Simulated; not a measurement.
# Li3OF: response at fixed volumes

Aim: for Li3OF, find the volume at zero pressure and compute its response at set volumes.

Computed with an electronic-structure code (DFT PBE, scalar-relativistic, plane waves, PAW, unless a step's input says otherwise).

### 1 The structure to begin with

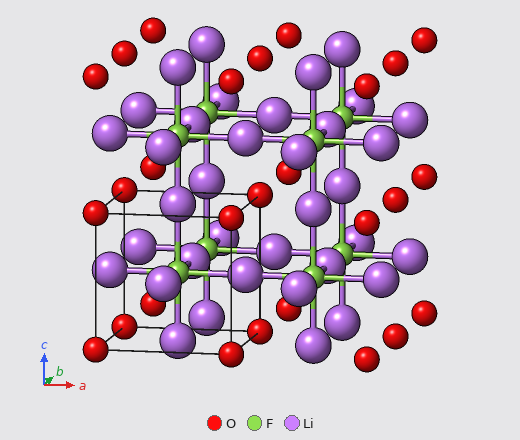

The starting structure, seen slightly off an axis (oxygen red, fluorine green, lithium purple). 2×2×2 cells are drawn. Atoms on the faces are drawn again on the opposite ones.

Structure file:

```xyz
5
Lattice="4.1800 0.0000 0.0000 0.0000 4.1800 0.0000 0.0000 0.0000 4.1800" Properties=species:S:1:pos:R:3 pbc="T T T"
O     0.0000    0.0000    0.0000
F     2.0900    2.0900    2.0900
Li    2.0900    2.0900    0.0000
Li    2.0900    0.0000    2.0900
Li    0.0000    2.0900    2.0900
```

This is a trial structure built by rule; it need not be a known or stable form of this composition.

The cell is the ideal cubic antiperovskite prototype; whether it is the stable structure of this composition wasn't checked.

### 2 Coarse point 1 of the search for the rest volume

input.yaml reads:

```yaml
crystal:
  lattice:
    - [4.18, 0.0, 0.0]
    - [0.0, 4.18, 0.0]
    - [0.0, 0.0, 4.18]
  atoms:
    - { symbol: O, position: [0.0, 0.0, 0.0] }
    - { symbol: F, position: [0.5, 0.5, 0.5] }
    - { symbol: Li, position: [0.5, 0.5, 0.0] }
    - { symbol: Li, position: [0.5, 0.0, 0.5] }
    - { symbol: Li, position: [0.0, 0.5, 0.5] }
basis:
  ecutwfc: 420
kpoints:
  mp_grid: { grid: [4, 4, 4] }
hamiltonian:
  xc: pbe
scf:
  occupations: { method: gaussian, width: 0.05 }
output:
  forces: true
  stress: true
  eigenvalues: true
```

Run with:

```sh
> dft run input.yaml --threads 1 --pin off --max-ram 1228MiB --backend cpu --events-out ev --progress --plain --runs-dir out
```

The log of the run, shortened:

```text
[...]
SCF converged after 6 iterations
Free energy (F): -1992.469710 eV
[...]
E sigma→0 (E₀):  -1992.469710 eV
Fermi energy:    1.799738 eV
[...]
--- Forces (eV/Å), atoms counted from 1 ---
  atom   1  O     -0.00000000    -0.00000000    -0.00000000
  atom   2  F      0.00000000     0.00000000     0.00000000
  atom   3  Li    -0.00000000    -0.00000000    -0.00000000
  atom   4  Li     0.00000000    -0.00000000    -0.00000000
  atom   5  Li     0.00000000    -0.00000000    -0.00000000
[...]
--- Stress (GPa, compression-positive) ---
      -12.109194      -0.000000      -0.000000
        0.000000     -12.109194       0.000000
       -0.000000       0.000000     -12.109194
  P = ⅓ Tr σ = -12.1092 GPa (-121.092 kbar)
--- Band table (eV; the first three rows and the last of 10) ---
  k-point 0: bands = ["-45.2392", "-45.2110", "-45.2110", "-23.2920", "-13.3418", "-5.1513", "-5.1513", "-5.1513", "1.0040", "1.0040", "1.0040", "2.3857", "8.4570", "8.4570", "8.4570"]
[...]
```

It took 1.8 s on 1 thread of Arm Neoverse N1, shared host; peak memory 0.28 GiB.

### 3 Coarse point 2 of the search for the rest volume

Edit input.yaml of step 2 so:

```diff
@@ -2,5 +2,5 @@
   lattice:
-    - [4.18, 0.0, 0.0]
-    - [0.0, 4.18, 0.0]
-    - [0.0, 0.0, 4.18]
+    - [4.0343850464, 0.0, 0.0]
+    - [0.0, 4.0343850464, 0.0]
+    - [0.0, 0.0, 4.0343850464]
   atoms:
```

Run with:

```sh
> dft run input.yaml --threads 1 --pin off --max-ram 1228MiB --backend cpu --events-out ev --progress --plain --runs-dir out
```

The log of the run, shortened:

```text
[...]
SCF converged after 6 iterations
Free energy (F): -1993.020035 eV
[...]
E sigma→0 (E₀):  -1993.020035 eV
Fermi energy:    2.462550 eV
[...]
--- Forces (eV/Å), atoms counted from 1 ---
  atom   1  O     -0.00000000     0.00000000    -0.00000000
  atom   2  F      0.00000000    -0.00000000    -0.00000000
  atom   3  Li     0.00000000    -0.00000000    -0.00000000
  atom   4  Li     0.00000000    -0.00000000     0.00000000
  atom   5  Li     0.00000000     0.00000000     0.00000000
[...]
--- Stress (GPa, compression-positive) ---
      -11.702093       0.000000       0.000000
       -0.000000     -11.702093       0.000000
        0.000000       0.000000     -11.702093
  P = ⅓ Tr σ = -11.7021 GPa (-117.021 kbar)
--- Band table (eV; the first three rows and the last of 10) ---
  k-point 0: bands = ["-44.4929", "-44.4495", "-44.4495", "-23.0365", "-12.9492", "-4.9302", "-4.9302", "-4.9302", "1.4321", "1.4321", "1.4321", "3.2628", "9.5816", "9.5816", "9.5816"]
[...]
```

It took 1.7 s on 1 thread of Arm Neoverse N1, shared host; peak memory 0.28 GiB.

### 4 Coarse point 3 of the search for the rest volume

Edit input.yaml of step 3 so:

```diff
@@ -2,5 +2,5 @@
   lattice:
-    - [4.0343850464, 0.0, 0.0]
-    - [0.0, 4.0343850464, 0.0]
-    - [0.0, 0.0, 4.0343850464]
+    - [3.7451913164, 0.0, 0.0]
+    - [0.0, 3.7451913164, 0.0]
+    - [0.0, 0.0, 3.7451913164]
   atoms:
```

Run with:

```sh
> dft run input.yaml --threads 1 --pin off --max-ram 1228MiB --backend cpu --events-out ev --progress --plain --runs-dir out
```

The log of the run, shortened:

```text
[...]
SCF converged after 6 iterations
Free energy (F): -1993.854212 eV
[...]
E sigma→0 (E₀):  -1993.854212 eV
Fermi energy:    4.162929 eV
[...]
--- Forces (eV/Å), atoms counted from 1 ---
  atom   1  O      0.00000000    -0.00000000     0.00000000
  atom   2  F      0.00000000    -0.00000000    -0.00000000
  atom   3  Li     0.00000000    -0.00000000     0.00000000
  atom   4  Li    -0.00000000    -0.00000000    -0.00000000
  atom   5  Li     0.00000000     0.00000000     0.00000000
[...]
--- Stress (GPa, compression-positive) ---
       -7.561700      -0.000000       0.000000
        0.000000      -7.561700       0.000000
        0.000000       0.000000      -7.561700
  P = ⅓ Tr σ = -7.5617 GPa (-75.617 kbar)
--- Band table (eV; the first three rows and the last of 10) ---
  k-point 0: bands = ["-42.7866", "-42.6822", "-42.6822", "-22.2702", "-12.0048", "-4.2809", "-4.2809", "-4.2809", "2.5060", "2.5060", "2.5060", "5.5483", "11.9783", "11.9783", "12.3275"]
[...]
```

It took 1.5 s on 1 thread of Arm Neoverse N1, shared host; peak memory 0.27 GiB.

### 5 Coarse point 4 of the search for the rest volume

Edit input.yaml of step 4 so:

```diff
@@ -2,5 +2,5 @@
   lattice:
-    - [3.7451913164, 0.0, 0.0]
-    - [0.0, 3.7451913164, 0.0]
-    - [0.0, 0.0, 3.7451913164]
+    - [3.5378615952, 0.0, 0.0]
+    - [0.0, 3.5378615952, 0.0]
+    - [0.0, 0.0, 3.5378615952]
   atoms:
@@ -14,3 +14,3 @@
 kpoints:
-  mp_grid: { grid: [4, 4, 4] }
+  mp_grid: { grid: [6, 6, 6] }
 hamiltonian:
```

Run with:

```sh
> dft run input.yaml --threads 1 --pin off --max-ram 1228MiB --backend cpu --events-out ev --progress --plain --runs-dir out
```

The log of the run, shortened:

```text
[...]
SCF converged after 6 iterations
Free energy (F): -1994.062004 eV
[...]
E sigma→0 (E₀):  -1994.062004 eV
Fermi energy:    5.799916 eV
[...]
--- Forces (eV/Å), atoms counted from 1 ---
  atom   1  O     -0.00000000    -0.00000000     0.00000000
  atom   2  F      0.00000000    -0.00000000     0.00000000
  atom   3  Li     0.00000000    -0.00000000    -0.00000000
  atom   4  Li    -0.00000000    -0.00000000     0.00000000
  atom   5  Li     0.00000000     0.00000000    -0.00000000
[...]
--- Stress (GPa, compression-positive) ---
        0.917673       0.000000       0.000000
        0.000000       0.917673       0.000000
        0.000000       0.000000       0.917673
  P = ⅓ Tr σ = 0.9177 GPa (9.177 kbar)
--- Band table (eV; the first three rows and the last of 20) ---
  k-point 0: bands = ["-41.3525", "-41.1546", "-41.1546", "-21.4166", "-11.1576", "-3.5897", "-3.5897", "-3.5897", "3.5141", "3.5141", "3.5141", "7.7863", "14.0689", "14.0689", "14.8326"]
[...]
```

It took 1.9 s on 1 thread of Arm Neoverse N1, shared host; peak memory 0.28 GiB.

### 6 Seeking zero pressure, try 5

Edit input.yaml of step 5 so:

```diff
@@ -2,5 +2,5 @@
   lattice:
-    - [3.5378615952, 0.0, 0.0]
-    - [0.0, 3.5378615952, 0.0]
-    - [0.0, 0.0, 3.5378615952]
+    - [3.553570318, 0.0, 0.0]
+    - [0.0, 3.553570318, 0.0]
+    - [0.0, 0.0, 3.553570318]
   atoms:
```

Run with:

```sh
> dft run input.yaml --threads 1 --pin off --max-ram 1228MiB --backend cpu --events-out ev --progress --plain --runs-dir out
```

The log of the run, shortened:

```text
[...]
SCF converged after 6 iterations
Free energy (F): -1994.063859 eV
[...]
E sigma→0 (E₀):  -1994.063859 eV
Fermi energy:    5.660346 eV
[...]
--- Forces (eV/Å), atoms counted from 1 ---
  atom   1  O     -0.00000000     0.00000000     0.00000000
  atom   2  F      0.00000000    -0.00000000     0.00000000
  atom   3  Li    -0.00000000     0.00000000    -0.00000000
  atom   4  Li     0.00000000    -0.00000000    -0.00000000
  atom   5  Li     0.00000000    -0.00000000    -0.00000000
[...]
--- Stress (GPa, compression-positive) ---
        0.014493       0.000000       0.000000
        0.000000       0.014493       0.000000
        0.000000       0.000000       0.014493
  P = ⅓ Tr σ = 0.0145 GPa (0.145 kbar)
--- Band table (eV; the first three rows and the last of 20) ---
  k-point 0: bands = ["-41.4676", "-41.2791", "-41.2791", "-21.4927", "-11.2288", "-3.6505", "-3.6505", "-3.6505", "3.4280", "3.4280", "3.4280", "7.5947", "13.8971", "13.8971", "14.6226"]
[...]
```

Run time: 1.9 s. Hardware: 1 thread of Arm Neoverse N1, shared host; peak memory 0.28 GiB.

Symmetry fixes shape and atoms, so only the volume is sought, on a coarse mesh:

```tsv
try	volume (Å³/atom)	pressure (GPa)
1	14.607	-12.11
2	13.133	-11.70
3	10.506	-7.56
4	8.856	0.92
5	8.975	0.01
```

### 7 Single point at 1.050 V0

Edit input.yaml of step 6 so:

```diff
@@ -2,5 +2,5 @@
   lattice:
-    - [3.553570318, 0.0, 0.0]
-    - [0.0, 3.553570318, 0.0]
-    - [0.0, 0.0, 3.553570318]
+    - [3.6118, 0.0, 0.0]
+    - [0.0, 3.6118, 0.0]
+    - [0.0, 0.0, 3.6118]
   atoms:
@@ -18,3 +18,3 @@
 scf:
-  occupations: { method: gaussian, width: 0.05 }
+  occupations: { method: gaussian, width: 0.02 }
 output:
```

Run with:

```sh
> dft run input.yaml --threads 1 --pin off --max-ram 1228MiB --backend cpu --events-out ev --progress --plain --runs-dir out
```

The log of the run, shortened:

```text
Warning: RAYON_NUM_THREADS=1 ignored (pool sized by the plan → 1); use --threads N
[...]
Pseudopotentials: kind: paw
Pseudopotential: O, paw, valence charge 6, recommended cutoff 420 eV (normal), O.paw
Pseudopotential: F, paw, valence charge 7, recommended cutoff 420 eV (normal), F.paw
Pseudopotential: Li, paw, valence charge 3, recommended cutoff 420 eV (normal), Li.paw
Functional definition: PBE
[...]
Crystal: 5 atoms, lattice volume = 47.116 Å³
Basis set: ecut = 420 eV, 925 PW (Γ), exchange–correlation on 50×50×50 points (8 copies of the dense FFT grid, shifted against one another)
Bands: 16, of which v1, the nominal top of the filled ones, is band 11 counted from 1 (10 counted from 0)
Symmetry: 48 space group operations
Space group: Pm-3m (ITA 221), of the structure as read, at distance tolerance 3.6e-5 Å
k-points: 20 of 216
[...]
SCF converged after 6 iterations
Free energy (F): -1994.042579 eV
[...]
E sigma→0 (E₀):  -1994.042579 eV
Fermi energy:    5.165871 eV
[...]
--- Forces (eV/Å), atoms counted from 1 ---
  atom   1  O     -0.00000000     0.00000000     0.00000000
  atom   2  F      0.00000000    -0.00000000     0.00000000
  atom   3  Li     0.00000000     0.00000000    -0.00000000
  atom   4  Li    -0.00000000    -0.00000000     0.00000000
  atom   5  Li     0.00000000     0.00000000     0.00000000
[...]
--- Stress (GPa, compression-positive) ---
       -2.903386       0.000000       0.000000
        0.000000      -2.903386       0.000000
        0.000000       0.000000      -2.903386
  P = ⅓ Tr σ = -2.9034 GPa (-29.034 kbar)
--- Band table (eV; the first three rows and the last of 20) ---
  k-point 0: bands = ["-41.8847", "-41.7273", "-41.7273", "-21.7570", "-11.4830", "-3.8615", "-3.8615", "-3.8615", "3.1237", "3.1237", "3.1237", "6.9179", "13.2803", "13.2803", "13.8772"]
[...]
```

Wall time 2.2 s (1 thread of Arm Neoverse N1, shared host); peak memory 0.28 GiB.

### 8 A further run, with the input changed

Edit input.yaml of step 7 so:

```diff
@@ -6,3 +6,3 @@
   atoms:
-    - { symbol: O, position: [0.0, 0.0, 0.0] }
+    - { symbol: O, position: [0.0, 0.0, 0.0], spin: 2.0 }
     - { symbol: F, position: [0.5, 0.5, 0.5] }
@@ -19,5 +19,6 @@
   occupations: { method: gaussian, width: 0.02 }
+  max_iter: 50
 output:
   forces: true
+  eigenvalues: true
   stress: true
-  eigenvalues: true
```

Run with:

```sh
> dft run input.yaml --threads 1 --pin off --max-ram 1228MiB --backend cpu --events-out ev --progress --plain --runs-dir out
```

The log of the run:

```text
Error: inconsistent input (magnetization.spin_polarized): false but per-atom `spin:`, `per_species`, `initial_magnetization`, `magnetic_field`, or `spin_locking` is set
```

It took 0.04 s on 1 thread of Arm Neoverse N1, shared host; peak memory 0.03 GiB.

### 9 What went wrong

The run ended at the input check. The line that matters: «inconsistent input (magnetization.spin_polarized): false but per-atom `spin:`, `per_species`, `initial_magnetization`, `magnetic_field`, or `spin_locking` is set»

The atoms carry spins in the input while the run has one spin channel.

Fix: make the spin settings agree.

### 10 Elastic constants at 1.050 V0

Edit input.yaml of step 7 so:

```diff
@@ -18,3 +18,3 @@
 scf:
-  occupations: { method: gaussian, width: 0.02 }
+  occupations: { method: fixed }
 output:
@@ -23 +23,4 @@
   eigenvalues: true
+elastic:
+  mode: relaxed_ion
+  stencil: two_point
```

Run with:

```sh
> dft run input.yaml --threads 1 --pin off --max-ram 1228MiB --backend cpu --events-out ev --progress --plain --runs-dir out
```

The log of the run, shortened:

```text
Warning: RAYON_NUM_THREADS=1 ignored (pool sized by the plan → 1); use --threads N
[...]
Pseudopotentials: kind: paw
Pseudopotential: O, paw, valence charge 6, recommended cutoff 420 eV (normal), O.paw
Pseudopotential: F, paw, valence charge 7, recommended cutoff 420 eV (normal), F.paw
Pseudopotential: Li, paw, valence charge 3, recommended cutoff 420 eV (normal), Li.paw
Functional definition: PBE
[...]
Crystal: 5 atoms, lattice volume = 47.116 Å³
Basis set: ecut = 420 eV, 925 PW (Γ), exchange–correlation on 50×50×50 points (8 copies of the dense FFT grid, shifted against one another)
Bands: 16, of which v1, the nominal top of the filled ones, is band 11 counted from 1 (10 counted from 0)
Symmetry: 48 space group operations
Space group: Pm-3m (ITA 221), of the structure as read, at distance tolerance 3.6e-5 Å
k-points: 20 of 216
[...]
  moduli (Voigt/Reuss/Hill, GPa): K = 54.13/54.13/54.13   G = 46.58/39.20/42.89   E = 101.80   ν = 0.187
  mechanically stable: yes (min eigenvalue of sym C = 30.17 GPa)
  strain η (Voigt 11):  stress-route row diagonal C_11 = 149.08 GPa, energy-path curvature d²(F+E_count+ΔE)/dδ²/Ω₀ = 150.38 GPa
         δ    σ_11 (GPa)             F (eV)   n_scf  n_hpsi   n_pw
    -2.000e-3       2.6022       -1994.0442613       9   12164    931   relax 0 steps, max|allowed force component| 3.33e-30 eV/Å
     2.000e-3       3.1985       -1994.0407651       8   11542    938   relax 0 steps, max|allowed force component| 3.08e-30 eV/Å
  strain η (Voigt 23):  stress-route row diagonal C_44 = 30.17 GPa, energy-path curvature d²(F+E_count+ΔE)/dδ²/Ω₀ = 28.85 GPa
         δ    σ_23 (GPa)             F (eV)   n_scf  n_hpsi   n_pw
    -2.000e-3      -0.0603       -1994.0425277       8   14408    933   relax 0 steps, max|allowed force component| 2.03e-29 eV/Å
     2.000e-3       0.0603       -1994.0425277       9   16459    933   relax 0 steps, max|allowed force component| 1.22e-30 eV/Å
```

Wall time 20 s (1 thread of Arm Neoverse N1, shared host); peak memory 0.33 GiB.

The cell stands under -2.9 GPa, so these are stress–strain coefficients at that pressure.

Derived from the tensor and the density, 1.967 g/cm³, with v_l = √((B+4G/3)/ρ), v_t = √(G/ρ), v_m = [(2/v_t³+1/v_l³)/3]^(−1/3) and Θ = (ħ/k_B)·v_m·(6π²n/V)^(1/3):

| quantity | value |
| --- | --- |
| bulk modulus B | 54.1 GPa |
| shear modulus G | 42.9 GPa |
| B/G | 1.26 |
| universal anisotropy index | 0.94 |
| sound speeds v_l, v_t | 7523, 4670 m/s |
| Debye temperature Θ | 726 K |

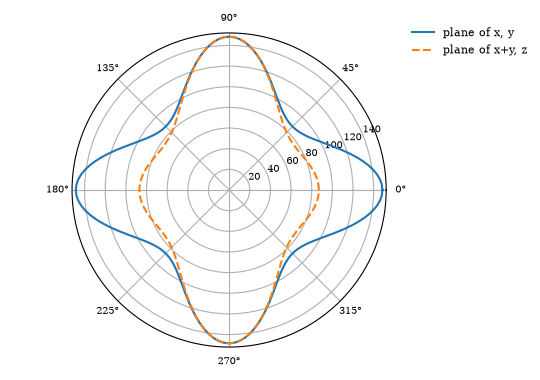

Young's modulus (GPa, as the radius) by direction in planes through the Cartesian axes; the angle runs from the first direction named to the second, and planes that repeat another are left out.

### 11 Outcome

| quantity | value |
| --- | --- |
| reference volume V0, last point of the coarse search | 8.97 Å³/atom at 0.0 GPa |
| pressure, gap at 1.050 V0 | -2.9 GPa, 3.50 eV |
| C11, C12, C44 (relaxed-ion at 1.050 V0) | 149, 7, 30 GPa |
| B, G, E (Hill) (relaxed-ion at 1.050 V0) | 54, 43, 102 GPa |
| Poisson ratio (relaxed-ion at 1.050 V0) | 0.19 |
| Debye temperature at 1.050 V0 | 726 K |
| step 8, run with starting moments (against step 7) | refused |

In words: It is stable against strain at 1.050 V0: the least eigenvalue of C is 30 GPa. B/G = 1.26 lies under 1.75, which by Pugh's rule of thumb suggests brittle behaviour; Young's modulus ranges from about 76 to 149 GPa with direction.

These are semilocal Kohn-Sham gaps, which aren't the measured quantity. Such gaps usually fall short of the measured ones.
